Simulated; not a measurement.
# Run report: CH7BFNOSi, nudged elastic band (part 1 of 2)

- system: CH7BFNOSi
- method: RKS PBE/STO-3G

The run did not end well. It belongs to a series of runs on one base structure; here: band between the two ends.

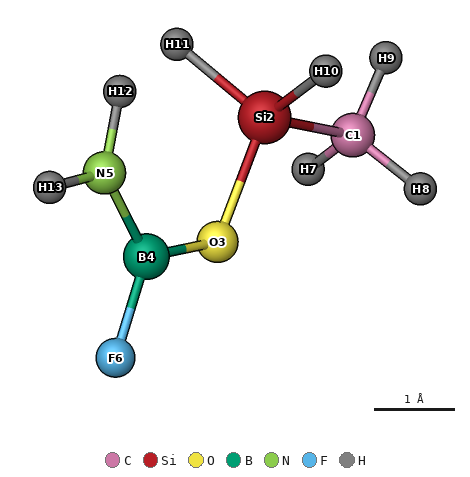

*The input geometry (ball-and-stick view, seen at a tilt; atoms are numbered from 1 in the order of the input).*

Outcome:

| quantity | value |
| --- | --- |
| outcome | not converged |
| highest image above the start (band not converged) | 7.176 eV |
| highest image above the end | 7.176 eV |
| hardware | 1 thread of Intel Xeon (Sapphire Rapids), 16 GiB of memory available, shared host |
| wall time | 13 min |
| peak memory | 0.12 GiB |

Diagnosis:

The run did not converge: “NEB band did not converge after 60 iterations: max|band force component| = 3.05e-1 eV/Å (threshold 5.0e-2); raise `neb.max_iterations` in a new run, which can start from the last band evaluated (`neb.initial_path`, with `crystal.atoms` and `neb.final_atoms` set to its first and last images), add images, or start from endpoints closer to local minima …” Its last values aren't those of a finished run.

Input file:
```yaml
crystal:
  periodic: [false, false, false]
  atoms:
    - { symbol: C, position_ang: [0.197399, -2.404599, 0.464694] }
    - { symbol: Si, position_ang: [0.522232, -0.598942, 0.062829] }
    - { symbol: O, position_ang: [-0.986058, 0.211441, 0.177393] }
    - { symbol: B, position_ang: [-1.106671, 1.563868, -0.108724] }
    - { symbol: "N", position_ang: [-0.028827, 2.421871, -0.526111] }
    - { symbol: F, position_ang: [-2.334061, 2.101173, 0.027236] }
    - { symbol: H, position_ang: [-0.522288, -2.850053, -0.241589] }
    - { symbol: H, position_ang: [-0.212283, -2.521887, 1.481344] }
    - { symbol: H, position_ang: [1.131288, -2.988705, 0.40788] }
    - { symbol: H, position_ang: [1.4895, -0.04026, 1.008166] }
    - { symbol: H, position_ang: [1.086937, -0.479087, -1.282278] }
    - { symbol: H, position_ang: [0.953305, 2.120808, -0.703233] }
    - { symbol: H, position_ang: [-0.170175, 3.429672, -0.752705] }
basis:
  gaussian: { orbitals: STO-3G }
hamiltonian:
  xc: pbe
neb:
  order_check: false
  images: 7
  f_tol: 0.05
  max_iterations: 60
  final_atoms:
    - { symbol: C, position_ang: [0.20108223, -2.40088212, 0.48341903] }
    - { symbol: Si, position_ang: [0.51382512, -0.6077801, 0.02054937] }
    - { symbol: O, position_ang: [-0.99630031, 0.20054455, 0.12819843] }
    - { symbol: B, position_ang: [-1.11167585, 1.55866015, -0.13255863] }
    - { symbol: "N", position_ang: [-0.02541046, 2.42566844, -0.50734474] }
    - { symbol: F, position_ang: [-2.34456292, 2.08985218, -0.02591966] }
    - { symbol: H, position_ang: [-0.52942134, -2.86915091, -0.19656691] }
    - { symbol: H, position_ang: [-0.19083354, -2.48813541, 1.5100944] }
    - { symbol: H, position_ang: [1.13535941, -2.98445709, 0.42833332] }
    - { symbol: H, position_ang: [1.49452036, -0.01825601, 0.93327628] }
    - { symbol: H, position_ang: [1.05691803, -0.52734963, -1.33608406] }
    - { symbol: H, position_ang: [-0.15616454, 3.44484361, -0.68458959] }
    - { symbol: H, position_ang: [0.97296181, 2.14174233, -0.60590525] }
  initial_path:
    images:
      - { positions_ang: [[0.197399, -2.404599, 0.464694], [0.522232, -0.598942, 0.062829], [-0.986058, 0.211441, 0.177393], [-1.106671, 1.563868, -0.108724], [-0.028827, 2.421871, -0.526111], [-2.334061, 2.101173, 0.027236], [-0.522288, -2.850053, -0.241589], [-0.212283, -2.521887, 1.481344], [1.131288, -2.988705, 0.40788], [1.4895, -0.04026, 1.008166], [1.086937, -0.479087, -1.282278], [0.953305, 2.120808, -0.703233], [-0.170175, 3.429672, -0.752705]] }
      - { positions_ang: [[0.16252966, -2.44211291, 0.48813687], [0.52441741, -0.64144388, 0.07466702], [-0.96494495, 0.21360072, 0.11375079], [-0.9062519, 1.55869853, -0.19269503], [-0.32150514, 2.50463218, -0.52568768], [-1.46299483, 1.99566602, -0.07974297], [-0.54124955, -2.86660588, -0.2465651], [-0.28865228, -2.5115105, 1.48157668], [1.08191347, -3.02096487, 0.4817625], [1.46623096, -0.08864732, 1.05821891], [1.13791695, -0.55894141, -1.24389405], [0.48107189, 2.38603121, -0.89548713], [-0.34818367, 3.43689811, -0.49913882]] }
      - { positions_ang: [[0.12766032, -2.47962681, 0.51157974], [0.52660282, -0.68394576, 0.08650503], [-0.9438319, 0.21576044, 0.05010859], [-0.7058328, 1.55352905, -0.27666605], [-0.61418328, 2.58739336, -0.52526437], [-0.59192867, 1.89015904, -0.18672194], [-0.56021111, -2.88315877, -0.25154119], [-0.36502156, -2.50113399, 1.48180936], [1.03253894, -3.05322475, 0.555645], [1.44296192, -0.13703463, 1.10827182], [1.1888969, -0.63879583, -1.2055101], [0.00883877, 2.65125442, -1.08774126], [-0.52619235, 3.44412423, -0.24557264]] }
      - { positions_ang: [[0.09279098, -2.51714072, 0.53502262], [0.52878823, -0.72644764, 0.09834305], [-0.92271885, 0.21792016, -0.01353362], [-0.5054137, 1.54835958, -0.36063708], [-0.90686142, 2.67015454, -0.52484105], [0.2791375, 1.78465205, -0.29370091], [-0.57917266, -2.89971165, -0.25651729], [-0.44139084, -2.49075749, 1.48204204], [0.98316441, -3.08548462, 0.62952749], [1.41969288, -0.18542195, 1.15832473], [1.23987685, -0.71865024, -1.16712615], [-0.46339434, 2.91647763, -1.27999539], [-0.70420102, 3.45135034, 0.00799355]] }
      - { positions_ang: [[0.05792165, -2.55465463, 0.55846549], [0.53097364, -0.76894952, 0.11018107], [-0.9016058, 0.22007988, -0.07717582], [-0.30499461, 1.5431901, -0.4446081], [-1.19953956, 2.75291571, -0.52441773], [1.15020366, 1.67914507, -0.40067987], [-0.59813422, -2.91626454, -0.26149338], [-0.51776012, -2.48038098, 1.48227472], [0.93378987, -3.11774449, 0.70340999], [1.39642384, -0.23380926, 1.20837764], [1.2908568, -0.79850465, -1.1287422], [-0.93562746, 3.18170084, -1.47224952], [-0.88220969, 3.45857646, 0.26155973]] }
      - { positions_ang: [[0.09371179, -2.5162115, 0.53970387], [0.52668651, -0.72865716, 0.08777315], [-0.92527943, 0.21519605, -0.02583226], [-0.50666492, 1.54705761, -0.36659574], [-0.90600729, 2.6711039, -0.52014949], [0.27651202, 1.78182185, -0.30698982], [-0.580956, -2.90448613, -0.24526176], [-0.43602848, -2.48231959, 1.48922964], [0.98418226, -3.08442264, 0.63464082], [1.42094797, -0.17992095, 1.1396023], [1.23237211, -0.7307159, -1.18057767], [-0.74076173, 3.24748653, -1.27533453], [-0.41841682, 3.12936793, 0.04469349]] }
      - { positions_ang: [[0.12950194, -2.47776837, 0.52094226], [0.52239938, -0.68836481, 0.06536522], [-0.94895306, 0.21031222, 0.02551131], [-0.70833523, 1.55092513, -0.28858337], [-0.61247501, 2.58929208, -0.51588124], [-0.59717963, 1.88449863, -0.21329977], [-0.56377778, -2.89270772, -0.22903014], [-0.35429683, -2.4842582, 1.49618456], [1.03457464, -3.05110079, 0.56587165], [1.4454721, -0.12603263, 1.07082696], [1.17388741, -0.66292714, -1.23241313], [-0.545896, 3.31327222, -1.07841955], [0.04537606, 2.8001594, -0.17217276]] }
      - { positions_ang: [[0.16529208, -2.43932525, 0.50218065], [0.51811225, -0.64807245, 0.0429573], [-0.97262668, 0.20542839, 0.07685487], [-0.91000554, 1.55479264, -0.210571], [-0.31894273, 2.50748026, -0.51161299], [-1.47087127, 1.98717541, -0.11960971], [-0.54659956, -2.88092931, -0.21279853], [-0.27256519, -2.4861968, 1.50313948], [1.08496703, -3.01777894, 0.49710249], [1.46999623, -0.07214432, 1.00205162], [1.11540272, -0.59513839, -1.2842486], [-0.35103027, 3.37905792, -0.88150457], [0.50916893, 2.47095086, -0.389039]] }
      - { positions_ang: [[0.20108223, -2.40088212, 0.48341903], [0.51382512, -0.6077801, 0.02054937], [-0.99630031, 0.20054455, 0.12819843], [-1.11167585, 1.55866015, -0.13255863], [-0.02541046, 2.42566844, -0.50734474], [-2.34456292, 2.08985218, -0.02591966], [-0.52942134, -2.86915091, -0.19656691], [-0.19083354, -2.48813541, 1.5100944], [1.13535941, -2.98445709, 0.42833332], [1.49452036, -0.01825601, 0.93327628], [1.05691803, -0.52734963, -1.33608406], [-0.15616454, 3.44484361, -0.68458959], [0.97296181, 2.14174233, -0.60590525]] }
```

Run as:
```bash
dft run input.yaml --threads 1 --pin off --max-ram 2048MiB --backend cpu --events-out ev --progress --plain --runs-dir out
```

Output:
```
Engine: dft, x86_64-unknown-linux-gnu
Functional definition: PBE
  parameter kappa = 0.804
  parameter beta = 0.06672455060314922
  exchange = pbe_x(kappa = kappa, mu = beta*pi^2/3)
  correlation = pbe_c(beta = beta)
595 factors; integrals over basis functions are off by at most 3.0e-5 eV
mean field evaluation 1: about -15747.6662 eV, gradient 2.9e1 eV
mean field evaluation 2: about -15745.5556 eV, gradient 4.1e1 eV
mean field evaluation 4: about -15750.1530 eV, gradient 2.4e0 eV
mean field evaluation 8: about -15750.0504 eV, gradient 4.2e-2 eV
mean field -15750.05038919 eV, -578.8036760350 hartree, gradient 6.3e-5 eV, S^2 0.000000; 0 other end points of the search recorded, 0 dependent functions left out
the calculation of the forces begins
reference -15750.05041551 eV, -578.8036770025 hartree; 28, 28 occupied and 13, 13 virtual orbitals, 595 factors
599 factors; integrals over basis functions are off by at most 1.8e-5 eV
mean field evaluation 16: about -15745.5516 eV, gradient 4.1e1 eV
mean field -15750.05041792 eV, -578.8036770909 hartree, gradient 6.2e-5 eV, S^2 0.000000; 0 other end points of the search recorded, 0 dependent functions left out
[... from here on the field's lines of each further geometry are left out, up to the last ...]
NEB iter   1: max|band force component| = 2.213e3 eV/Å  barrier→ = 490.6963 eV  barrier← = 490.6963 eV  Δτ_max = 0.2000 Å  (306 SCF iters)
NEB iter   2: max|band force component| = 7.851e2 eV/Å  barrier→ = 195.6630 eV  barrier← = 195.6630 eV  Δτ_max = 0.2000 Å  (254 SCF iters)
NEB iter   3: max|band force component| = 4.550e2 eV/Å  barrier→ = 115.9030 eV  barrier← = 115.9030 eV  Δτ_max = 0.2000 Å  (218 SCF iters)
NEB iter   4: max|band force component| = 1.846e2 eV/Å  barrier→ = 59.7034 eV  barrier← = 59.7034 eV  Δτ_max = 0.1979 Å  (210 SCF iters)
NEB iter   5: max|band force component| = 8.352e1 eV/Å  barrier→ = 34.9655 eV  barrier← = 34.9655 eV  Δτ_max = 0.1972 Å  (211 SCF iters)
NEB iter   6: max|band force component| = 4.271e1 eV/Å  barrier→ = 20.4300 eV  barrier← = 20.4301 eV  Δτ_max = 0.2000 Å  (239 SCF iters)
NEB iter   7: max|band force component| = 5.836e1 eV/Å  barrier→ = 30.3007 eV  barrier← = 30.3008 eV  Δτ_max = 0.0991 Å  (207 SCF iters)
NEB iter   8: max|band force component| = 5.138e1 eV/Å  barrier→ = 24.0533 eV  barrier← = 24.0533 eV  Δτ_max = 0.0986 Å  (205 SCF iters)
NEB iter   9: max|band force component| = 3.507e1 eV/Å  barrier→ = 18.6544 eV  barrier← = 18.6545 eV  Δτ_max = 0.1941 Å  (207 SCF iters)
NEB iter  10: max|band force component| = 1.961e1 eV/Å  barrier→ = 13.2384 eV  barrier← = 13.2385 eV  Δτ_max = 0.1961 Å  (218 SCF iters)
NEB iter  11: max|band force component| = 9.461e0 eV/Å  barrier→ = 10.9508 eV  barrier← = 10.9508 eV  Δτ_max = 0.1981 Å  (215 SCF iters)
NEB iter  12: max|band force component| = 4.000e0 eV/Å  barrier→ = 8.7037 eV  barrier← = 8.7038 eV  Δτ_max = 0.2000 Å  (206 SCF iters)
NEB iter  13: max|band force component| = 3.341e0 eV/Å  barrier→ = 7.9829 eV  barrier← = 7.9829 eV  Δτ_max = 0.1998 Å  (198 SCF iters)
NEB iter  14: max|band force component| = 4.596e0 eV/Å  barrier→ = 8.0439 eV  barrier← = 8.0440 eV  Δτ_max = 0.1005 Å  (208 SCF iters)
NEB iter  15: max|band force component| = 6.013e-1 eV/Å  barrier→ = 7.7752 eV  barrier← = 7.7752 eV  Δτ_max = 0.1999 Å  (194 SCF iters)
NEB iter  16: max|band force component| = 7.236e-1 eV/Å  barrier→ = 7.7317 eV  barrier← = 7.7318 eV  Δτ_max = 0.1006 Å  (203 SCF iters)
NEB iter  17: max|band force component| = 6.685e-1 eV/Å  barrier→ = 7.6821 eV  barrier← = 7.6821 eV  Δτ_max = 0.1009 Å  (187 SCF iters)
NEB iter  18: max|band force component| = 1.644e0 eV/Å  barrier→ = 7.5169 eV  barrier← = 7.5169 eV  Δτ_max = 0.0502 Å  (192 SCF iters)
NEB iter  19: max|band force component| = 1.545e0 eV/Å  barrier→ = 7.3124 eV  barrier← = 7.3125 eV  Δτ_max = 0.1006 Å  (194 SCF iters)
NEB iter  20: max|band force component| = 3.126e0 eV/Å  barrier→ = 7.3297 eV  barrier← = 7.3298 eV  Δτ_max = 0.0501 Å  (192 SCF iters)
NEB iter  21: max|band force component| = 1.151e0 eV/Å  barrier→ = 7.3044 eV  barrier← = 7.3045 eV  Δτ_max = 0.1008 Å  (190 SCF iters)
NEB iter  22: max|band force component| = 1.128e0 eV/Å  barrier→ = 7.2957 eV  barrier← = 7.2957 eV  Δτ_max = 0.1006 Å  (188 SCF iters)
NEB iter  23: max|band force component| = 8.924e-1 eV/Å  barrier→ = 7.2871 eV  barrier← = 7.2872 eV  Δτ_max = 0.1000 Å  (185 SCF iters)
NEB iter  24: max|band force component| = 4.853e-1 eV/Å  barrier→ = 7.2858 eV  barrier← = 7.2858 eV  CI = image 2  Δτ_max = 0.1002 Å  (186 SCF iters)
NEB iter  25: max|band force component| = 3.438e-1 eV/Å  barrier→ = 7.2962 eV  barrier← = 7.2962 eV  CI = image 2  Δτ_max = 0.1007 Å  (185 SCF iters)
NEB iter  26: max|band force component| = 5.172e-1 eV/Å  barrier→ = 7.2841 eV  barrier← = 7.2841 eV  CI = image 2  Δτ_max = 0.0506 Å  (185 SCF iters)
NEB iter  27: max|band force component| = 7.123e-1 eV/Å  barrier→ = 7.2783 eV  barrier← = 7.2783 eV  CI = image 2  Δτ_max = 0.0252 Å  (188 SCF iters)
NEB iter  28: max|band force component| = 7.576e-1 eV/Å  barrier→ = 7.2760 eV  barrier← = 7.2760 eV  CI = image 2  Δτ_max = 0.0251 Å  (191 SCF iters)
NEB iter  29: max|band force component| = 8.599e-1 eV/Å  barrier→ = 7.2737 eV  barrier← = 7.2737 eV  CI = image 2  Δτ_max = 0.0502 Å  (193 SCF iters)
NEB iter  30: max|band force component| = 7.829e-1 eV/Å  barrier→ = 7.2691 eV  barrier← = 7.2692 eV  CI = image 2  Δτ_max = 0.1033 Å  (189 SCF iters)
NEB iter  31: max|band force component| = 9.834e-1 eV/Å  barrier→ = 7.2598 eV  barrier← = 7.2598 eV  CI = image 2  Δτ_max = 0.1002 Å  (184 SCF iters)
NEB iter  32: max|band force component| = 1.165e0 eV/Å  barrier→ = 7.2683 eV  barrier← = 7.2683 eV  CI = image 2  Δτ_max = 0.1003 Å  (185 SCF iters)
NEB iter  33: max|band force component| = 9.652e-1 eV/Å  barrier→ = 7.2762 eV  barrier← = 7.2763 eV  CI = image 2  Δτ_max = 0.1000 Å  (185 SCF iters)
NEB iter  34: max|band force component| = 8.948e-1 eV/Å  barrier→ = 7.2858 eV  barrier← = 7.2858 eV  CI = image 2  Δτ_max = 0.2000 Å  (182 SCF iters)
NEB iter  35: max|band force component| = 1.171e0 eV/Å  barrier→ = 7.2794 eV  barrier← = 7.2794 eV  CI = image 2  Δτ_max = 0.2000 Å  (202 SCF iters)
NEB iter  36: max|band force component| = 1.588e0 eV/Å  barrier→ = 7.2633 eV  barrier← = 7.2633 eV  CI = image 2  Δτ_max = 0.2000 Å  (207 SCF iters)
NEB iter  37: max|band force component| = 2.488e0 eV/Å  barrier→ = 7.2779 eV  barrier← = 7.2779 eV  CI = image 2  Δτ_max = 0.2000 Å  (196 SCF iters)
NEB iter  38: max|band force component| = 2.466e0 eV/Å  barrier→ = 7.2923 eV  barrier← = 7.2923 eV  CI = image 2  Δτ_max = 0.2000 Å  (205 SCF iters)
NEB iter  39: max|band force component| = 3.483e0 eV/Å  barrier→ = 7.2793 eV  barrier← = 7.2794 eV  CI = image 2  Δτ_max = 0.1013 Å  (202 SCF iters)
NEB iter  40: max|band force component| = 1.711e0 eV/Å  barrier→ = 7.2734 eV  barrier← = 7.2734 eV  CI = image 2  Δτ_max = 0.2000 Å  (184 SCF iters)
NEB iter  41: max|band force component| = 9.685e-1 eV/Å  barrier→ = 7.2609 eV  barrier← = 7.2609 eV  CI = image 2  Δτ_max = 0.2000 Å  (207 SCF iters)
NEB iter  42: max|band force component| = 6.916e-1 eV/Å  barrier→ = 7.2504 eV  barrier← = 7.2504 eV  CI = image 2  Δτ_max = 0.1993 Å  (206 SCF iters)
NEB iter  43: max|band force component| = 1.333e0 eV/Å  barrier→ = 7.2670 eV  barrier← = 7.2670 eV  CI = image 2  Δτ_max = 0.1010 Å  (194 SCF iters)
NEB iter  44: max|band force component| = 7.816e-1 eV/Å  barrier→ = 7.2739 eV  barrier← = 7.2740 eV  CI = image 2  Δτ_max = 0.1006 Å  (186 SCF iters)
NEB iter  45: max|band force component| = 7.880e-1 eV/Å  barrier→ = 7.2811 eV  barrier← = 7.2811 eV  CI = image 2  Δτ_max = 0.0501 Å  (181 SCF iters)
NEB iter  46: max|band force component| = 4.254e-1 eV/Å  barrier→ = 7.2840 eV  barrier← = 7.2841 eV  CI = image 2  Δτ_max = 0.0501 Å  (187 SCF iters)
NEB iter  47: max|band force component| = 3.559e-1 eV/Å  barrier→ = 7.2789 eV  barrier← = 7.2789 eV  CI = image 2  Δτ_max = 0.0503 Å  (188 SCF iters)
NEB iter  48: max|band force component| = 3.214e-1 eV/Å  barrier→ = 7.2753 eV  barrier← = 7.2753 eV  CI = image 2  Δτ_max = 0.1007 Å  (189 SCF iters)
NEB iter  49: max|band force component| = 3.995e-1 eV/Å  barrier→ = 7.2710 eV  barrier← = 7.2711 eV  CI = image 2  Δτ_max = 0.1007 Å  (182 SCF iters)
NEB iter  50: max|band force component| = 3.819e-1 eV/Å  barrier→ = 7.2668 eV  barrier← = 7.2668 eV  CI = image 2  Δτ_max = 0.1002 Å  (184 SCF iters)
NEB iter  51: max|band force component| = 3.275e-1 eV/Å  barrier→ = 7.2647 eV  barrier← = 7.2647 eV  CI = image 2  Δτ_max = 0.2000 Å  (181 SCF iters)
NEB iter  52: max|band force component| = 3.340e-1 eV/Å  barrier→ = 7.2566 eV  barrier← = 7.2566 eV  CI = image 2  Δτ_max = 0.1003 Å  (188 SCF iters)
NEB iter  53: max|band force component| = 2.234e-1 eV/Å  barrier→ = 7.2489 eV  barrier← = 7.2489 eV  CI = image 2  Δτ_max = 0.1007 Å  (181 SCF iters)
NEB iter  54: max|band force component| = 2.737e-1 eV/Å  barrier→ = 7.2387 eV  barrier← = 7.2387 eV  CI = image 2  Δτ_max = 0.0501 Å  (176 SCF iters)
NEB iter  55: max|band force component| = 2.698e-1 eV/Å  barrier→ = 7.2346 eV  barrier← = 7.2346 eV  CI = image 2  Δτ_max = 0.0251 Å  (187 SCF iters)
NEB iter  56: max|band force component| = 2.368e-1 eV/Å  barrier→ = 7.2311 eV  barrier← = 7.2311 eV  CI = image 2  Δτ_max = 0.0251 Å  (183 SCF iters)
NEB iter  57: max|band force component| = 2.307e-1 eV/Å  barrier→ = 7.2272 eV  barrier← = 7.2273 eV  CI = image 2  Δτ_max = 0.0502 Å  (185 SCF iters)
NEB iter  58: max|band force component| = 2.279e-1 eV/Å  barrier→ = 7.2190 eV  barrier← = 7.2191 eV  CI = image 2  Δτ_max = 0.1007 Å  (182 SCF iters)
NEB iter  59: max|band force component| = 2.553e-1 eV/Å  barrier→ = 7.2002 eV  barrier← = 7.2002 eV  CI = image 2  Δτ_max = 0.1007 Å  (178 SCF iters)
the calculation of the forces begins
reference -15746.87340248 eV, -578.6869239270 hartree; 28, 28 occupied and 13, 13 virtual orbitals, 607 factors
these checks for a lower state are left out or cut short: starts, cluster_reference, orbital_swaps, neighbouring_geometries, increment
595 factors; integrals over basis functions are off by at most 2.8e-5 eV
mean field evaluation 3136: about -15749.9942 eV, gradient 1.2e-4 eV
mean field -15749.99421078 eV, -578.8016115167 hartree, gradient 1.9e-5 eV, S^2 0.000000; 0 other end points of the search recorded, 0 dependent functions left out
the calculation of the forces begins
reference -15749.99423717 eV, -578.8016124866 hartree; 28, 28 occupied and 13, 13 virtual orbitals, 595 factors
NEB iter  60: max|band force component| = 3.050e-1 eV/Å  barrier→ = 7.1755 eV  barrier← = 7.1756 eV  CI = image 2  Δτ_max = 0.1006 Å  (180 SCF iters)
```
